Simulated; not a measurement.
# CHNS: what the fields show

Input file:

```
crystal:
  periodic: [false, false, false]
  atoms:
    - { symbol: "N", position_ang: [1.0043, -0.2402, 1.494] }
    - { symbol: C, position_ang: [0.3711, -0.2945, 0.4829] }
    - { symbol: S, position_ang: [-0.5103, -0.405, -0.9818] }
    - { symbol: H, position_ang: [-0.8096, 0.8793, -1.0154] }
magnetization:
  spin_polarized: true
basis:
  gaussian: { orbitals: def2-SVP }
hamiltonian:
  xc: pbe0
  dispersion: d4
relax:
  f_tol: 0.02
  max_steps: 40
output:
  orbitals: {}
```

Command:

```sh
dft run input.yaml --threads 1 --pin off --max-ram 2048MiB --backend cpu --events-out ev --progress --plain --runs-dir out
```

The fields are those of the relaxed geometry.

The calculation used UKS PBE0-D4/def2-SVP.

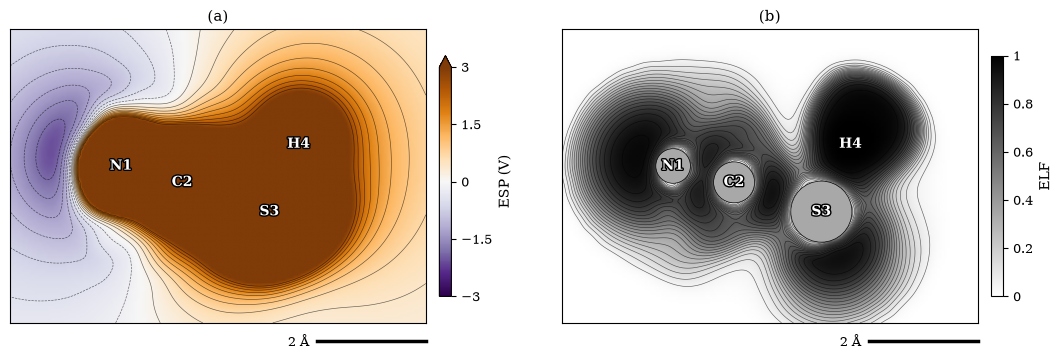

Figure 1. (a) molecular electrostatic potential; (b) electron localisation function on the molecular plane. Grey discs cover the atomic cores in the ELF map.

Q: Interpret the plot.

A:
- Atoms in the plane: N, C, S and H.
- C–N (1.16 Å): the ELF peaks at about 0.85 between the atoms; a multiple bond.
- C–S (1.69 Å): the ELF peaks at about 0.95 between the atoms, as expected for a covalent bond.
- S–H (1.35 Å): the ELF climbs to about 1 towards the hydrogen, as it does in any bond to H.
- The ELF also peaks beside S3 and N1, away from the bonds: lone-pair regions.
- In this plane, outside the dense part of the molecule, the potential is most negative (−2.1 V) near N1.

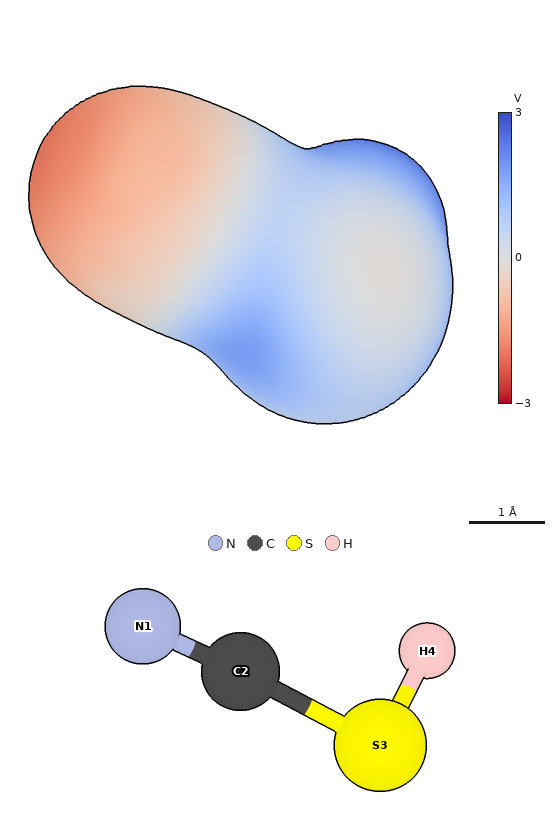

Figure 2. The electrostatic potential painted on the density surface at 0.004 e/bohr³, seen at a tilt; red is negative and blue positive. The bare structure is drawn below in the same view.

Q: Which sites attract a positive test charge, and which a negative one?

A: A positive charge is drawn to the negative regions and a negative charge to the positive ones. The most negative region (about −1.9 V, or −44 kcal/mol for a unit charge) lies over N1, the most positive (about +2.9 V, or +67 kcal/mol for a unit charge) over H4. N1 is a likely acceptor of a hydrogen bond.

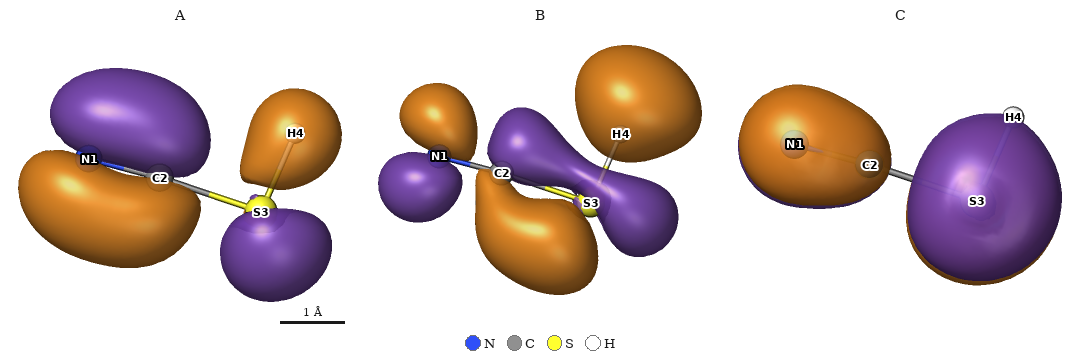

Figure 3. Three frontier orbitals at ±0.1 Å⁻³ᐟ² (orange and purple are the two phases), in no order.

Q: Order the three orbitals by energy and name them.

A: A is the HOMO−1 (−9.85 eV). Its weight (Hirshfeld) is mainly on N1 (about 45 %), C2 (about 35 %) and S3 (about 15 %); it is symmetric in the molecular plane (an in-plane orbital: σ, lone-pair or in-plane π type). C is the HOMO (−8.18 eV). Its weight (Hirshfeld) is mainly on S3 (about 60 %), N1 (about 25 %) and C2 (about 10 %); it changes sign across the molecular plane (π type); π-bonding across N1–C2. B is the LUMO (−0.69 eV). It lies mainly on S3 (about 35 %), H4 (about 25 %), N1 (about 20 %) and C2 (about 20 %); it is symmetric in the molecular plane (an in-plane orbital: σ, lone-pair or in-plane π type).

Q: What is the HOMO–LUMO gap?

A: 7.49 eV between the orbital energies.

The PBE0-D4/def2-SVP relaxation behind this (4 atoms in its input) took 11 s of wall time on one thread (processor not recorded). The program was a development build.
